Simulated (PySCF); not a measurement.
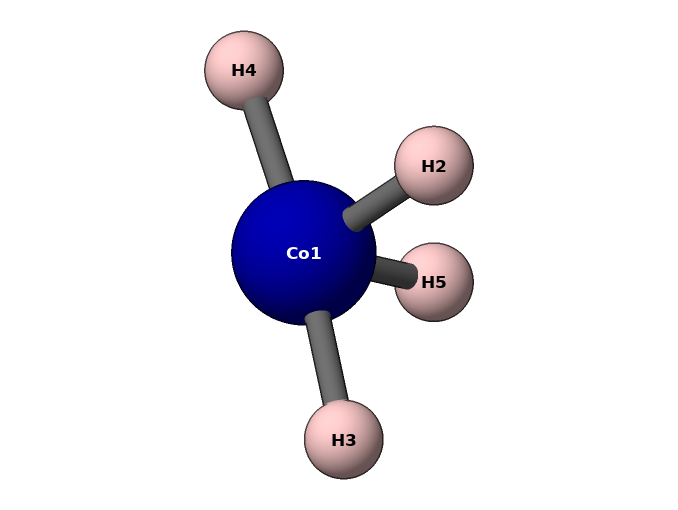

The questions are on atomic polar tensor charges. The species has charge −1 and is a spin singlet. Computed geometry: PBE0/def2-TZVPD optimisation. Other spin states may lie lower. Method: RKS-based PBE0, Co def2-TZVPD, H def2-TZVPD; non-relativistic; density fitting (PySCF 2.14.0).

Give the atomic polar tensor charges atom by atom.

| atom | value (e) |
| --- | --- |
| Co1 | 0.35 |
| H2 | −0.22 |
| H3 | −0.46 |
| H4 | −0.46 |
| H5 | −0.22 |

This isn't the lowest structure that the search found: a triplet minimum of D2h symmetry lies 102 kJ/mol lower at the level of the geometry.

One of the runs behind this, made with PySCF (5 atoms in its input), took 14 s of wall time on 4 threads (processor not recorded).
